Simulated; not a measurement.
## HfZr₂Ti₃Sn₁₀: single-point calculation (part 1 of 2)

System: HfZr₂Ti₃Sn₁₀ (disordered cell, 16 atoms in the cell).
Method: DFT PBE, scalar-relativistic, plane waves, PAW, no spin polarisation.

It belongs to a series of runs on one base structure; here: last frame at 1150 K on a finer mesh. Figures and captions count atoms from 1; the log counts them from 0 in places.

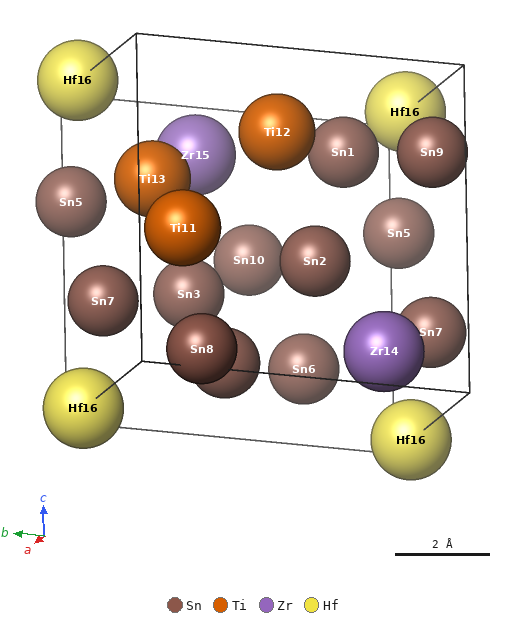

The input geometry (spheres-only view of the cell of the calculation, seen at an oblique angle; atoms are numbered from 1 in the order of the input).

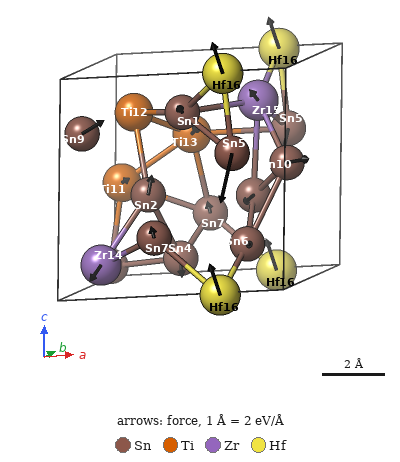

Forces on the atoms as black arrows (ball-and-stick view of the cell of the calculation, seen slightly off an axis; atoms are numbered from 1 in the order of the input); the smallest are left out. The largest act on Sn5 (3.40 eV/Å); Sn10 (2.39 eV/Å); Hf16 (2.36 eV/Å); Sn3 (2.09 eV/Å), among others. The geometry is not a stationary point of this energy.

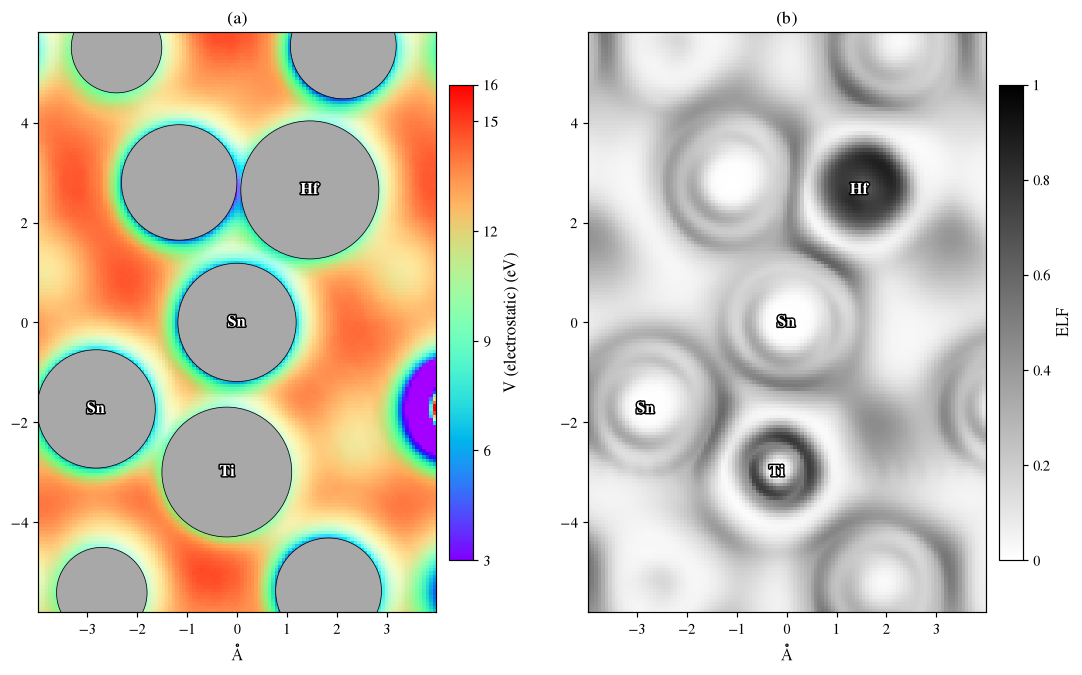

(a) electrostatic potential energy of an electron; (b) electron localisation function on the (110) plane of the calculation cell. Grey discs, where drawn, cover atomic cores. Atoms in the plane: Sn, Ti and Hf. The strong features right at Ti and Hf lie inside the PAW spheres (semicore, d or f shells) and say nothing about bonding. Outside the cores the potential energy rises away from the atoms and is highest about 2.2 Å from the nearest atoms; outside the discs it spans about 11 eV, and its zero is arbitrary. In a PAW calculation such maps are meaningful between the atoms, not at the nuclei.

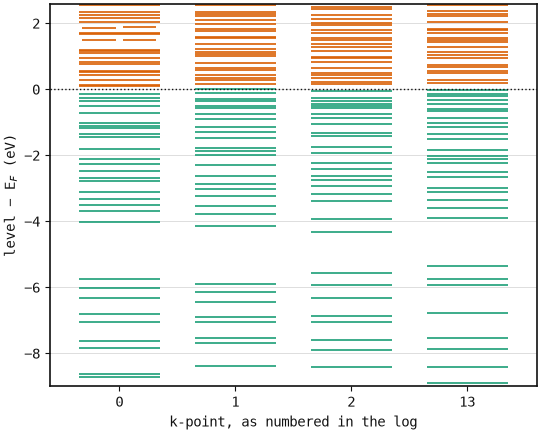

Kohn–Sham levels near the Fermi level (dotted) at the few k-points that the log prints; levels within 0.02 eV of each other stand side by side. The system is metallic on the full mesh.

The input that produced these results follows, with the program's output.

**Input**
```yaml
crystal:
  lattice:
    - [7.760325, -0.194242, 0.304374]
    - [-0.194242, 7.286982, 0.168583]
    - [0.304374, 0.168583, 7.263136]
  atoms:
    - { symbol: Sn, position: [0.4775750823, 0.2616150203, 0.7975038982] }
    - { symbol: Sn, position: [0.297361486, 0.3962003645, 0.4188962263] }
    - { symbol: Sn, position: [0.6909929569, 0.6917133943, 0.3639970856] }
    - { symbol: Sn, position: [0.3797444787, 0.6586916412, 0.0985272967] }
    - { symbol: Sn, position: [0.7578550123, 0.0312022098, 0.6245360787] }
    - { symbol: Sn, position: [0.7567339374, 0.3288247131, 0.1818223395] }
    - { symbol: Sn, position: [0.4198209398, 0.0176477406, 0.260645191] }
    - { symbol: Sn, position: [0.0332025266, 0.80857702, 0.0630781573] }
    - { symbol: Sn, position: [0.0784689496, 0.0828551156, 0.740355113] }
    - { symbol: Sn, position: [0.8960978919, 0.4573775456, 0.5273956774] }
    - { symbol: Ti, position: [0.0668333006, 0.8529767205, 0.433577434] }
    - { symbol: Ti, position: [0.1969406875, 0.5293391975, 0.7813772947] }
    - { symbol: Ti, position: [0.3696247569, 0.8718565439, 0.6373290854] }
    - { symbol: Zr, position: [0.1335291623, 0.2284085287, 0.1289299276] }
    - { symbol: Zr, position: [0.7143484943, 0.6592748184, 0.7947861928] }
    - { symbol: Hf, position: [0.7167143345, 0.0140719794, 0.9887734675] }
basis:
  ecutwfc: 420
kpoints:
  mp_grid: { grid: [3, 3, 3] }
hamiltonian:
  xc: pbe
scf:
  occupations: { method: fermi_dirac, width: 0.0991 }
output:
  forces: true
  stress: true
  eigenvalues: true
  populations: true
  write_density: true
  write_potential: true
  elf: true
  volumetric_format: npy
```

Run as:
```bash
dft run input.yaml --threads 2 --pin off --max-ram 5120MiB --backend cpu --events-out ev --progress --plain --runs-dir out
```

**Log**
```
Engine: dft, aarch64-unknown-linux-gnu
Pseudopotentials: kind: paw
Pseudopotential: Sn, paw, valence charge 14, recommended cutoff 420 eV (normal), Sn.paw
Pseudopotential: Ti, paw, valence charge 12, recommended cutoff 420 eV (normal), Ti.paw
Pseudopotential: Zr, paw, valence charge 12, recommended cutoff 420 eV (normal), Zr.paw
Pseudopotential: Hf, paw, valence charge 26, recommended cutoff 420 eV (normal), Hf.paw
Functional definition: PBE
  parameter kappa = 0.804
  parameter beta = 0.06672455060314922
  exchange = pbe_x(kappa = kappa, mu = beta*pi^2/3)
  correlation = pbe_c(beta = beta)
Crystal: 16 atoms, lattice volume = 409.536 Å³
Basis set: ecut = 420 eV, 7985 PW (Γ), exchange–correlation on 108×100×100 points (8 copies of the dense FFT grid, shifted against one another)
Bands: 136, of which v1, the nominal top of the filled ones, is band 113 counted from 1 (112 counted from 0)
Symmetry: 1 space group operations
Space group: P1 (ITA 1), of the structure as read, at distance tolerance 7.4e-5 Å
k-points: 14 of 27 (time reversal used)
Non-local potential: Sn, projectors of the file, l = 0: 2, l = 1: 2, l = 2: 2, l = 3: 2
Non-local potential: Ti, projectors of the file, l = 0: 3, l = 1: 2, l = 2: 3, l = 3: 1
Non-local potential: Zr, projectors of the file, l = 0: 3, l = 1: 2, l = 2: 2, l = 3: 2
Non-local potential: Hf, projectors of the file, l = 0: 3, l = 1: 2, l = 2: 2, l = 3: 3
PAW form: soft (Blöchl's): semilocal exchange-correlation on the pseudo side does not see the compensation charge
PAW one-centre angular grid: Sn, 590 points (default); XC on 64 Gauss nodes
PAW one-centre angular grid: Ti, 590 points (default); XC on 64 Gauss nodes
PAW one-centre angular grid: Zr, 590 points (default); XC on 64 Gauss nodes
PAW one-centre angular grid: Hf, 590 points (default); XC on 64 Gauss nodes
Initial density: superposition of atomic densities (neutral atoms: chi_scale 0, normalization atom), corrected by the library's trained network
Initial wavefunctions: pseudopotential atomic-orbital guess
Functional: x = pbe(κ = 0.804, μ = 0.2195149727645171), c = pbe(β = 0.06672455060314922)
SCF iter   1: F=—  HF=-91826.855268 eV  |F-HF|=—  |Δ(HF+E_count)|=         —  Δρ=4.15e-3  dr2=1.59e-1  ethr=1.77e-3  ⟨swp⟩=6.0  Hψ=7001  notcnv=0
preconditioner: auto → Kerker (q_TF=auto, 2.471 Å⁻¹)  [metal: Δε(μ)=0.004 eV  Ē_g=15.537 eV  σ=0.099 eV  W_gap=0.01  n_scr=96 (ndim 8)  ℏωp=24.5 eV  f_vac=0.000  D(μ)=14.85/eV (n_scr^D=112)]
SCF iter   2: F=—  HF=-91826.851581 eV  |F-HF|=—  |Δ(HF+E_count)|=   3.69e-3  Δρ=2.25e-3  dr2=4.49e-2  ethr=7.04e-5  ⟨swp⟩=1.6  Hψ=2210  notcnv=0
SCF iter   3: F=—  HF=-91826.849145 eV  |F-HF|=—  |Δ(HF+E_count)|=   2.44e-3  Δρ=4.69e-4  dr2=2.18e-3  ethr=1.99e-5  ⟨swp⟩=2.0  Hψ=2097  notcnv=0
SCF iter   4: F=—  HF=-91826.849073 eV  |F-HF|=—  |Δ(HF+E_count)|=   7.20e-5  Δρ=1.90e-4  dr2=2.74e-4  ethr=9.67e-7  ⟨swp⟩=2.0  Hψ=3499  notcnv=0
SCF iter   5: F=—  HF=-91826.849001 eV  |F-HF|=—  |Δ(HF+E_count)|=   7.14e-5  Δρ=9.37e-5  dr2=6.10e-5  ethr=1.21e-7  ⟨swp⟩=2.0  Hψ=3497  notcnv=0
SCF iter   6: F=—  HF=-91826.848731 eV  |F-HF|=—  |Δ(HF+E_count)|=   2.71e-4  Δρ=4.04e-5  dr2=1.41e-5  ethr=2.70e-8  ⟨swp⟩=2.0  Hψ=3480  notcnv=0
SCF iter   7: F=—  HF=-91826.848731 eV  |F-HF|=—  |Δ(HF+E_count)|=   4.64e-7  Δρ=1.41e-5  dr2=1.78e-6  ethr=6.22e-9  ⟨swp⟩=2.0  Hψ=2250  notcnv=0
SCF iter   8: F=—  HF=-91826.848731 eV  |F-HF|=—  |Δ(HF+E_count)|=   1.20e-8  Δρ=4.17e-6  dr2=1.44e-7  ethr=7.87e-10  ⟨swp⟩=2.0  Hψ=2320  notcnv=0
SCF iter   9: F=-91826.848731 eV  HF=-91826.848731 eV  |F-HF|=9.68e-9  |Δ(HF+E_count)|=   6.98e-9  Δρ=1.56e-6  dr2=2.12e-8  ethr=4.42e-11  ⟨swp⟩=9.0  Hψ=11859  notcnv=0
SCF 1 converged in 9 iterations: F = -91826.848731 eV  dr2 = 2.12e-8
  greatest PAW one-centre occupation: 0.999 electrons in one spin orbital (limit 2), on the Ti atom at site 12 (counted from 0), in its partial waves of l = 0
SCF converged after 9 iterations
Free energy (F): -91826.848731 eV
Harris-Foulkes:  -91826.848731 eV  (|F-HF|=9.68e-9)
Internal energy: -91826.355678 eV  (E = F + TS)
E sigma→0 (E₀):  -91826.602205 eV
Entropy (-TS):   -0.493053 eV (-30.816 meV/atom)
Fermi energy:    11.388635 eV
--- Per-component energies (eV) ---
  E_band       = -1731.484797
  E_kinetic    = 3769.545931
  E_local      = -20492.550558  (includes V_loc(G=0)·N_el)
  E_nonlocal   = -1375.342558
  E_hartree    = 10575.228951
  E_xc         = -4735.409000
  E_vxc        = -1967.507318  (∫ρ·V_xc dr)
  E_paw        = -57349.966827  (= ΣΔE_a)
  E_vpaw       = -2816.085085  (= ΣTr[D̂ρ^β])
  E_aug_tail   = 0.000411  (compensation charges beyond the density's cutoff)
  E_ewald      = -22217.862028
  E_smearing   = -0.493053  (= −TS)
  E_closure    = 0.000000  (closes the sum)
  Σ components = -91826.848731   (vs F -91826.848731, Δ=0.00e0)
--- Forces (eV/Å), atoms counted from 1 ---
  atom   1  Sn    -0.52089170     0.66045584     0.40567496
  atom   2  Sn     0.11090612     0.66969833     1.29126192
  atom   3  Sn    -1.08270161     1.67311369    -0.61737128
  atom   4  Sn     0.13428277    -0.35799785    -1.28815565
  atom   5  Sn    -0.83164370    -0.26567588    -3.28775730
  atom   6  Sn     0.11693126     0.63511577    -0.15338959
  atom   7  Sn    -0.26602929     0.26319106     0.79840272
  atom   8  Sn    -0.57418359    -0.58874090    -0.97053498
  atom   9  Sn     1.34733954     0.79641648     0.82410227
  atom  10  Sn     1.93455307    -1.36102201     0.36040295
  atom  11  Ti     0.60708244    -0.08300324     0.32055008
  atom  12  Ti    -0.00290191    -0.03652997    -0.11300626
  atom  13  Ti     0.72589690    -0.74309902     0.57804977
  atom  14  Zr    -0.85677090     0.09807486    -1.12020287
  atom  15  Zr    -0.41915435    -0.55448821     0.79871781
  atom  16  Hf    -0.42272294    -0.80551089     2.17326454
  max |Σ_I F_I| component: 9.10e-6 eV/Å
--- Stress (GPa, compression-positive) ---
       -1.590781      -1.471400       1.707115
       -1.471400       0.173678       0.831769
        1.707115       0.831769       1.618939
  P = ⅓ Tr σ = 0.0673 GPa (0.673 kbar)
--- Band table (eV; the first three rows and the last of 14) ---
```

Run time: the PBE single point behind this (16 atoms in its input) took 89 s (wall time) on 2 threads of Arm Neoverse V1, with a peak memory of 1.2 GiB. The host was shared, and the program was a development build.
